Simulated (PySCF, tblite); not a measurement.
# C₃H₁₃GeNSi₃: geometry, infrared bands and NMR shifts

What infrared bands and NMR shifts should C₃H₁₃GeNSi₃ (`N#C[SiH2][SiH2][C@@H]([SiH3])[CH2][GeH3]`) show?

The runs use tblite 0.8.0 and PySCF 2.14.0, with density-fitted response routines of our own; the level of theory stands in each step. All values are computed, except where a source is named. Atoms count from 0, in the outputs and in this text.

## 1. The molecule as given

21 atoms, charge 0, multiplicity 1; geometry from: force field or distance geometry start.

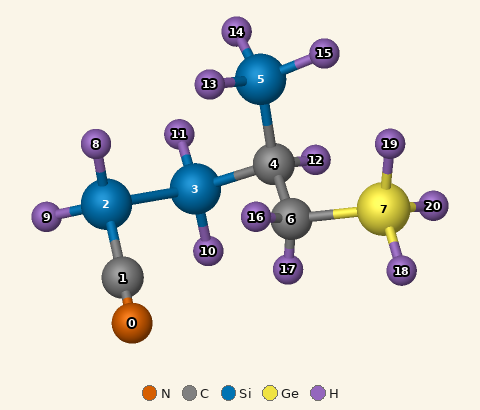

The starting geometry (nitrogen orange, carbon grey, silicon blue, germanium yellow, hydrogen purple), atoms numbered.

## 2. Geometry optimisation with GFN2-xTB

Job settings and geometry (Å):

```
{"job": {"kind": "relax", "xc": "GFN2-xTB", "basis": "xTB"}, "charge": 0, "multiplicity": 1}
N      2.010400     2.971700    -1.416200
C      2.260400     1.881300    -1.171600
Si     2.684800     0.150200    -0.760500
Si     0.915600    -1.150200    -1.212600
C     -0.548900    -0.778100    -0.080600
Si    -0.096100    -1.229700     1.677200
C     -0.965200     0.698200    -0.224400
Ge    -2.737600     1.024100     0.528300
H      3.036500     0.042200     0.659300
H      3.811600    -0.276000    -1.582500
H      0.514300    -0.957000    -2.606100
H      1.304200    -2.566700    -1.022700
H     -1.388200    -1.430600    -0.402400
H      0.932900    -0.298600     2.181000
H      0.433500    -2.592400     1.717100
H     -1.283400    -1.160000     2.552000
H     -0.234000     1.364700     0.288100
H     -1.012800     0.974000    -1.293600
H     -3.181900     2.468900     0.186200
H     -2.710300     0.859200     2.070800
H     -3.754600     0.021900    -0.087100
```

The run is started by

```sh
$ OMP_NUM_THREADS=1 python probes_run.py task.json out
```

The driver reads the jobs from task.json and runs them one after another.

The log of the run:

```text
step      E/eV     max force
  0    -625.62590    1.000
  1    -625.70150    0.730
  2    -625.72973    2.751
  3    -625.78018    1.149
  4    -625.80241    0.637
  5    -625.82641    0.261
  6    -625.83808    0.355
  7    -625.85296    0.313
  8    -625.86698    0.200
  9    -625.87672    0.187
 10    -625.88217    0.149
 11    -625.88618    0.157
 12    -625.88962    0.121
 13    -625.89250    0.124
 14    -625.89470    0.114
 15    -625.89616    0.083
 16    -625.89713    0.071
 17    -625.89800    0.083
 18    -625.89890    0.088
 19    -625.89963    0.081
 20    -625.90009    0.043
 21    -625.90043    0.039
 22    -625.90085    0.063
 23    -625.90145    0.099
 24    -625.90213    0.096
 25    -625.90264    0.052
 26    -625.90298    0.043
 27    -625.90332    0.046
 28    -625.90381    0.073
 29    -625.90440    0.075
 30    -625.90492    0.050
 31    -625.90528    0.040
 32    -625.90557    0.043
 33    -625.90585    0.051
 34    -625.90613    0.047
 35    -625.90634    0.036
 36    -625.90649    0.030
 37    -625.90663    0.036
 38    -625.90679    0.032
 39    -625.90699    0.048
 40    -625.90718    0.048
 41    -625.90733    0.032
 42    -625.90742    0.021
 43    -625.90750    0.018
 44    -625.90757    0.022
 45    -625.90764    0.021
 46    -625.90771    0.018
 47    -625.90778    0.021
 48    -625.90786    0.020
 49    -625.90796    0.026
 50    -625.90805    0.023
 51    -625.90812    0.024
 52    -625.90820    0.025
 53    -625.90831    0.032
 54    -625.90847    0.048
 55    -625.90864    0.048
 56    -625.90879    0.030
 57    -625.90892    0.036
 58    -625.90907    0.040
 59    -625.90926    0.035
 60    -625.90949    0.030
 61    -625.90968    0.027
 62    -625.90982    0.028
 63    -625.90995    0.032
 64    -625.91007    0.027
 65    -625.91021    0.031
 66    -625.91039    0.036
 67    -625.91060    0.041
 68    -625.91079    0.040
 69    -625.91092    0.026
 70    -625.91101    0.021
 71    -625.91112    0.031
 72    -625.91127    0.043
 73    -625.91145    0.041
 74    -625.91159    0.021
 75    -625.91167    0.018
 76    -625.91172    0.016
 77    -625.91177    0.020
 78    -625.91183    0.020
 79    -625.91191    0.016
 80    -625.91198    0.013
 81    -625.91202    0.012
 82    -625.91205    0.014
 83    -625.91208    0.015
 84    -625.91213    0.015
 85    -625.91220    0.021
 86    -625.91228    0.021
 87    -625.91234    0.017
 88    -625.91239    0.015
 89    -625.91245    0.016
 90    -625.91254    0.023
 91    -625.91263    0.021
 92    -625.91271    0.020
 93    -625.91277    0.019
 94    -625.91284    0.023
 95    -625.91295    0.031
 96    -625.91307    0.028
 97    -625.91315    0.017
 98    -625.91319    0.017
 99    -625.91323    0.021
100    -625.91330    0.028
101    -625.91343    0.036
102    -625.91359    0.032
103    -625.91368    0.019
104    -625.91371    0.012
105    -625.91373    0.020
106    -625.91375    0.025
107    -625.91379    0.025
108    -625.91386    0.022
109    -625.91394    0.019
110    -625.91397    0.012
111    -625.91400    0.013
112    -625.91402    0.016
113    -625.91406    0.018
114    -625.91411    0.016
115    -625.91416    0.011
116    -625.91418    0.011
117    -625.91419    0.011
118    -625.91422    0.012
119    -625.91426    0.014
120    -625.91431    0.016
121    -625.91436    0.013
122    -625.91438    0.011
123    -625.91440    0.011
124    -625.91442    0.011
125    -625.91444    0.010
126    -625.91447    0.016
127    -625.91450    0.017
128    -625.91452    0.013
129    -625.91454    0.007
```

Step by step: (not every step is listed)

```csv
step,energy from step 0 (eV),largest force (eV/Å)
0,0.0000,0.9996
1,-0.0756,0.7303
2,-0.1038,2.7507
3,-0.1543,1.1487
4,-0.1765,0.6369
5,-0.2005,0.2611
6,-0.2122,0.3552
7,-0.2271,0.3126
8,-0.2411,0.2003
19,-0.2737,0.0812
30,-0.2790,0.0502
41,-0.2814,0.0318
52,-0.2823,0.0252
63,-0.2840,0.0315
74,-0.2857,0.0214
85,-0.2863,0.0215
96,-0.2872,0.0279
107,-0.2879,0.0246
118,-0.2883,0.0116
124,-0.2885,0.0108
125,-0.2885,0.0102
126,-0.2886,0.0157
127,-0.2886,0.0168
128,-0.2886,0.0127
129,-0.2886,0.0073
```

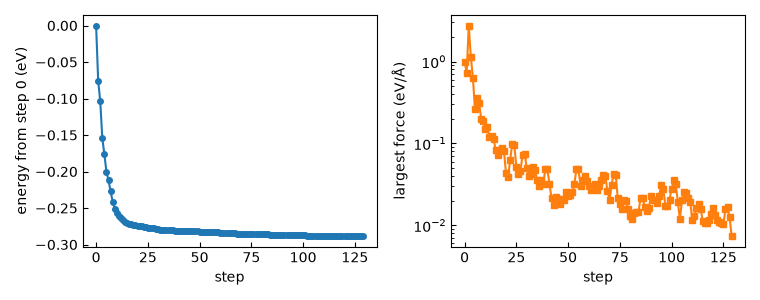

Energy and force, step by step.

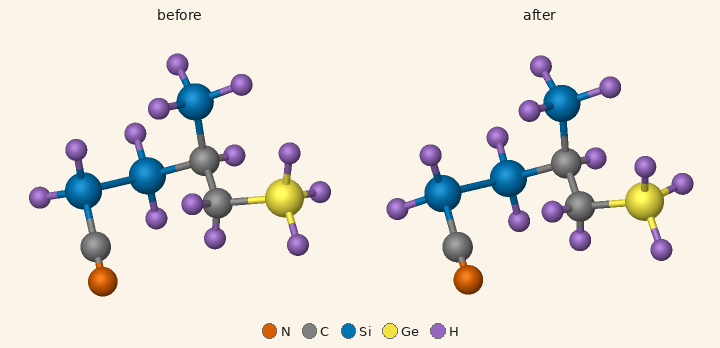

The geometry before (left) and after (right).

Close pairs (by a distance rule), those that changed most:

```csv
bond,before (Å),after (Å),change (Å)
Si2–Si3,2.242,2.316,+0.074
Ge7–H19,1.552,1.496,-0.055
Ge7–H20,1.555,1.500,-0.055
Ge7–H18,1.550,1.497,-0.053
C1–Si2,1.829,1.869,+0.040
C4–Si5,1.871,1.907,+0.036
Si3–C4,1.888,1.912,+0.024
C6–Ge7,1.953,1.975,+0.022
```

The final coordinates are the input of the step that follows.

## 3. Infrared spectrum with GFN2-xTB

Job settings and geometry (Å):

```
{"job": {"kind": "ir", "xc": "GFN2-xTB", "basis": "xTB"}, "charge": 0, "multiplicity": 1}
N      1.942677     2.998538    -1.186187
C      2.283567     1.915329    -1.027290
Si     2.764066     0.126366    -0.777635
Si     0.943600    -1.220822    -1.262339
C     -0.537933    -0.838231    -0.115451
Si    -0.212998    -1.270030     1.712877
C     -0.976727     0.616236    -0.302893
Ge    -2.674692     1.098795     0.581928
H      3.247802     0.105767     0.608679
H      3.924890    -0.021931    -1.663572
H      0.496454    -1.030617    -2.653785
H      1.295560    -2.642172    -1.125987
H     -1.363165    -1.481641    -0.445105
H      0.706870    -0.273648     2.272143
H      0.404760    -2.598719     1.764598
H     -1.465679    -1.293529     2.472638
H     -0.200545     1.297225     0.056049
H     -1.099745     0.834966    -1.369137
H     -3.229756     2.377106     0.034603
H     -2.543560     1.278170     2.061670
H     -3.714366     0.039785     0.363725
```

The log of the run:

```text
mode    cm-1     km/mol
  1      -5.7      2.16
  2      37.3      1.66
  3      50.7      0.06
  4      77.5      2.74
  5      92.3      5.57
  6     103.2      0.32
  7     125.1      0.24
  8     164.0      0.18
  9     180.8      0.66
 10     235.9      4.08
 11     253.5      7.17
 12     292.6      3.48
 13     309.1      5.65
 14     381.9     39.51
 15     412.7     10.87
 16     443.2     14.49
 17     449.9     37.07
 18     471.7     36.70
 19     517.4     35.27
 20     541.5     59.72
 21     566.8     36.52
 22     584.6     18.56
 23     603.7    224.95
 24     624.2     39.26
 25     642.8     23.68
 26     668.9    476.22
 27     707.8    174.18
 28     765.3     86.49
 29     771.3    169.63
 30     778.1    555.39
 31     786.0     21.08
 32     791.8    550.91
 33     797.3    178.20
 34     815.2    185.50
 35     845.0     49.20
 36     870.3     84.67
 37     875.0     84.20
 38    1054.4      4.14
 39    1089.9     20.35
 40    1114.6     63.95
 41    1246.1     19.51
 42    1278.8      1.38
 43    1471.8      1.74
 44    1959.8    155.69
 45    2048.4    409.80
 46    2059.4    432.10
 47    2163.0    249.16
 48    2189.2    190.74
 49    2210.1    458.50
 50    2223.4    160.98
 51    2232.5    312.55
 52    2241.0    483.71
 53    2243.8    246.00
 54    2339.3     54.46
 55    2885.8     40.18
 56    2907.7     51.04
 57    2944.7     29.79
```

Which atoms move in the most intense modes:

```csv
cm⁻¹,km/mol,atoms
669,476.2,"Si2 24 %, H9 22 %, H8 20 %"
778,555.4,"H13 12 %, H20 11 %, H18 11 %"
792,550.9,"H10 25 %, H11 24 %"
2048,409.8,"H20 54 %, H18 27 %, H19 17 %"
2059,432.1,"H19 54 %, H18 43 %"
2210,458.5,"H8 64 %, H9 20 %"
2232,312.6,H13 86 %
2241,483.7,"H14 53 %, H15 39 %"
```

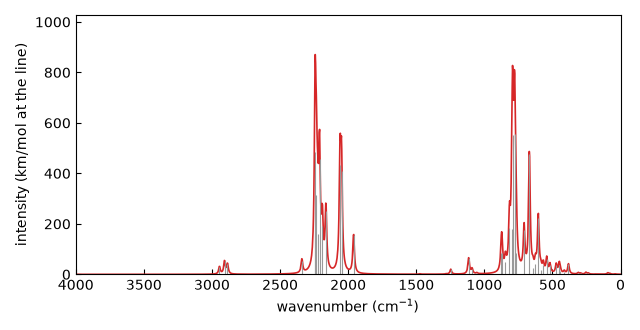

The infrared spectrum from these modes, unscaled. Lines are broadened to a width of 14 cm⁻¹ (Lorentzian).

## 4. NMR shieldings: PBE0/pcSseg-1

Same as in step 3 but for these lines:

```diff
@@ -1,2 +1,2 @@
-{"job": {"kind": "ir", "xc": "GFN2-xTB", "basis": "xTB"}, "charge": 0, "multiplicity": 1}
+{"job": {"kind": "nmr", "xc": "PBE0", "basis": "pcSseg-1"}, "charge": 0, "multiplicity": 1}
 N      1.942677     2.998538    -1.186187
```

With the program's defaults for keys left out, this is: GIAO PBE0/pcSseg-1 NMR shielding, non-relativistic, gas phase.

The log of the run:

```text
coarse grid: 79448 points
cycle   1  E = -3121.1365109002  dE = -3.061e-01  |g| = 9.415e-01  |ddm| = 4.208e+00
cycle   2  E = -3121.0018088078  dE =  1.347e-01  |g| = 1.168e+00  |ddm| = 1.193e+00
cycle   3  E = -3121.1946802549  dE = -1.929e-01  |g| = 3.948e-01  |ddm| = 9.036e-01
cycle   4  E = -3121.2266960174  dE = -3.202e-02  |g| = 8.975e-02  |ddm| = 2.373e-01
cycle   5  E = -3121.2279828056  dE = -1.287e-03  |g| = 2.693e-02  |ddm| = 8.281e-02
cycle   6  E = -3121.2281815514  dE = -1.987e-04  |g| = 4.727e-03  |ddm| = 3.285e-02
cycle   7  E = -3121.2281854988  dE = -3.947e-06  |g| = 1.018e-03  |ddm| = 4.539e-03
final grid: 163272 points
cycle   8  E = -3121.2281942337  dE = -1.952e-09  |g| = 1.250e-03  |ddm| = 3.214e-03
cycle   9  E = -3121.2281935654  dE =  6.682e-07  |g| = 2.189e-03  |ddm| = 2.567e-03
cycle  10  E = -3121.2281945216  dE = -9.562e-07  |g| = 5.104e-04  |ddm| = 1.497e-03
cycle  11  E = -3121.2281945765  dE = -5.491e-08  |g| = 4.810e-05  |ddm| = 3.282e-04
cycle  12  E = -3121.2281945769  dE = -3.997e-10  |g| = 6.696e-06  |ddm| = 4.659e-05
converged SCF energy = -3121.2281945769

GIAO shielding tensors (ppm)
atom      isotropic    diamagn.    paramagn.     s11        s22        s33       span
  0 N     -104.396     337.834    -442.230   -303.924   -298.694    289.431    593.355
  1 C       62.753     265.000    -202.247    -53.767    -45.713    287.739    341.505
  2 Si     457.831     879.877    -422.046    442.331    459.576    471.586     29.255
  3 Si     415.992     881.957    -465.965    375.619    397.022    475.335     99.715
  4 C      183.227     257.679     -74.452    164.817    186.227    198.636     33.820
  5 Si     417.907     882.104    -464.197    384.466    403.377    465.877     81.411
  6 C      173.503     254.804     -81.302    164.855    166.988    188.665     23.810
  7 Ge    1563.855    2755.936   -1192.081   1456.441   1549.715   1685.409    228.968
  8 H       27.348      28.784      -1.436     24.461     25.536     32.047      7.586
  9 H       27.535      26.556       0.980     23.551     25.369     33.687     10.137
 10 H       27.317      30.440      -3.124     23.597     25.439     32.914      9.317
 11 H       27.508      30.184      -2.676     23.610     25.318     33.597      9.987
 12 H       30.830      34.180      -3.350     25.686     29.909     36.894     11.207
 13 H       27.827      31.641      -3.814     24.655     26.700     32.126      7.471
 14 H       27.817      30.611      -2.794     23.977     25.896     33.579      9.603
 15 H       27.367      30.921      -3.554     22.693     27.176     32.231      9.537
 16 H       30.052      37.128      -7.076     23.551     29.595     37.012     13.461
 17 H       30.051      34.857      -4.806     23.493     30.600     36.059     12.566
 18 H       28.049      29.568      -1.519     21.051     22.565     40.531     19.480
 19 H       27.863      30.210      -2.346     20.821     24.013     38.755     17.934
 20 H       28.307      30.185      -1.878     21.711     23.754     39.456     17.745
```

Run time: 69 s. Hardware: 1 thread of Arm Neoverse V2, shared host; peak memory 1.1 GiB.

Shifts follow as δ = σ(reference) − σ, with reference shieldings (ppm) from runs at the same level and on the same kind of geometry: 1H TMS 31.72, 13C TMS 186.9, 29Si TMS 349.2, 15N NH3 267.7, 73Ge GeMe4 1331. The references are single molecules in the gas phase, so shifts against H2O, NH3, PH3, H3PO4 or CFCl3 are not on the usual liquid scales and can be off by tens of ppm. Atoms listed in one row are averaged.

```csv
atoms,environment,σ (ppm),δ (ppm)
C1,nitrile carbon,62.8,124.2
C6,sp3 CH2 bonded to Ge,173.5,13.4
C4,sp3 CH bonded to 2 Si,183.2,3.7
H10,"hydrogen on a silicon bonded to C, Si",27.32,4.40
H8,"hydrogen on a silicon bonded to C, Si",27.35,4.37
H11,"hydrogen on a silicon bonded to C, Si",27.51,4.21
H9,"hydrogen on a silicon bonded to C, Si",27.54,4.18
"H13, H14, H15",hydrogen on a silicon bonded to C,27.67,4.05
"H18, H19, H20",hydrogen on a germanium bonded to C,28.07,3.64
H17,hydrogen on an sp3 CH2 bonded to Ge,30.05,1.67
H16,hydrogen on an sp3 CH2 bonded to Ge,30.05,1.66
H12,hydrogen on an sp3 CH bonded to 2 Si,30.83,0.89
N0,nitrile nitrogen,-104.4,372.1
Si3,"silicon bonded to C, Si, 2 H",416.0,-66.8
Si5,"silicon bonded to C, 3 H",417.9,-68.7
Si2,"silicon bonded to C, Si, 2 H",457.8,-108.7
Ge7,"germanium bonded to C, 3 H",1564,-233
```

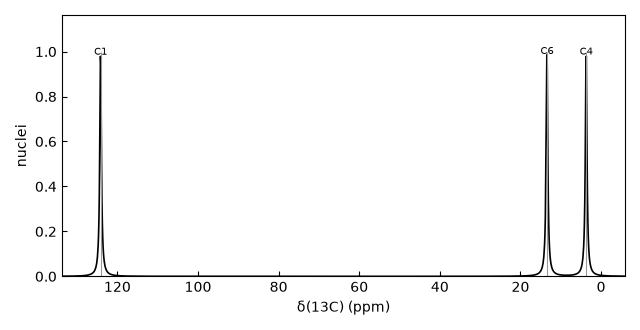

13C lines at the computed shifts, without couplings. Lines are broadened to a width of 0.48 ppm (Lorentzian).

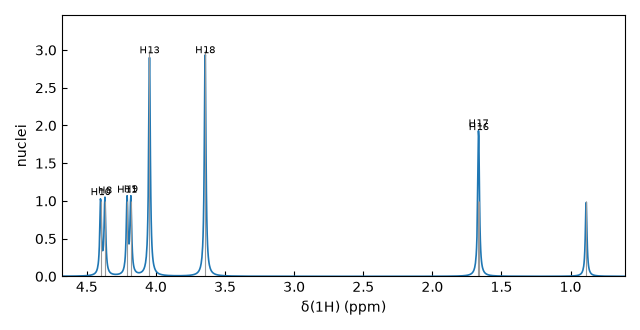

1H lines at the computed shifts, without couplings. Lines are broadened to a width of 0.01 ppm (Lorentzian).

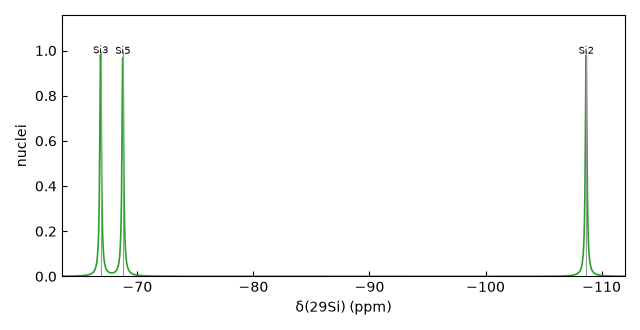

29Si lines at the computed shifts, without couplings. Lines are broadened to a width of 0.17 ppm (Lorentzian).

Charges from the same density, by scheme (e):

```csv
atoms,Mulliken,IAO,Hirshfeld,ESP fit
N0,-0.21,-0.20,-0.20,-0.40
C1,-0.19,-0.15,-0.03,0.18
Si2,0.39,0.43,0.29,0.25
Si3,0.31,0.46,0.26,0.19
C4,-0.80,-0.62,-0.19,-0.23
Si5,0.50,0.58,0.30,0.30
C6,-0.49,-0.48,-0.15,-0.26
Ge7,0.22,0.47,0.30,0.24
```

Mulliken charges:

N0 -0.21; C1 -0.19; Si2 0.39; Si3 0.31; C4 -0.80; Si5 0.50; C6 -0.49; Ge7 0.22; H8 -0.02; H9 -0.03; H10 -0.02; H11 -0.02; H12 0.19; H13 -0.06; H14 -0.07; H15 -0.06; H16 0.19; H17 0.17; H18 0.00; H19 0.00; H20 -0.01

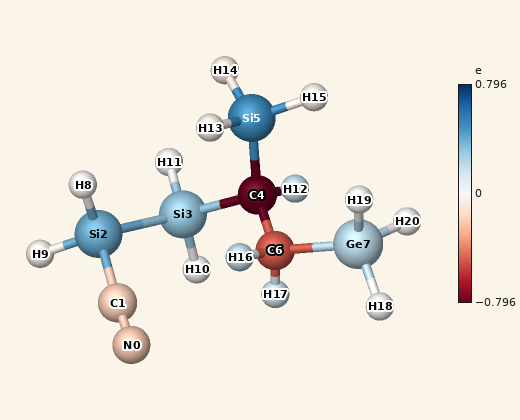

Mulliken charges, as colours on the atoms.

Mayer bond orders: N0–C1 2.92, C1–Si2 0.81, Si2–Si3 0.90, Si3–C4 0.89, C4–Si5 0.88, C4–C6 0.98, C6–Ge7 0.93.

## 5. Outcome

| quantity | value |
| --- | --- |
| strongest single infrared mode (GFN2-xTB) | 778 cm⁻¹, 555 km/mol |
| zero-point energy (GFN2-xTB) | 82.3 kcal/mol |
| 13C shifts against TMS (PBE0/pcSseg-1) | 124.2, 13.4, 3.7 ppm |
| 1H shifts against TMS (PBE0/pcSseg-1, means over atoms taken as alike) | 4.40, 4.37, 4.21, 4.18, 4.05, 3.64, 1.67, 1.66, 0.89 ppm |
| 15N shifts against NH3 (PBE0/pcSseg-1) | 372.1 ppm |
| 29Si shifts against TMS (PBE0/pcSseg-1) | -66.8, -68.7, -108.7 ppm |
| 73Ge shifts against GeMe4 (PBE0/pcSseg-1) | -233 ppm |

Relaxing lowered the energy by 0.289 eV in 129 steps; the close pair that moved most is Si2–Si3, from 2.242 to 2.316 Å. The lowest mode is slightly imaginary (6i cm⁻¹), a soft motion within the noise of the Hessian, so the minimum is not strictly shown. The strongest single mode, at 778 cm⁻¹, has its largest shares on H13, H20 and H18 (the list is cut at 3 atoms). GFN2-xTB is a fitted tight-binding method: band positions and strengths are rough. Its intensities can rank the bands wrongly. The most deshielded carbon is C1 (nitrile carbon), at 124.2 ppm: this is the usual window of a C≡N carbon, which has no attached hydrogen. At PBE0/pcSseg-1: The largest span, 593 ppm, is at N0, where the paramagnetic term is -442 ppm. Spin-orbit coupling is left out, which matters for shieldings and couplings at and beside the heavy atoms.
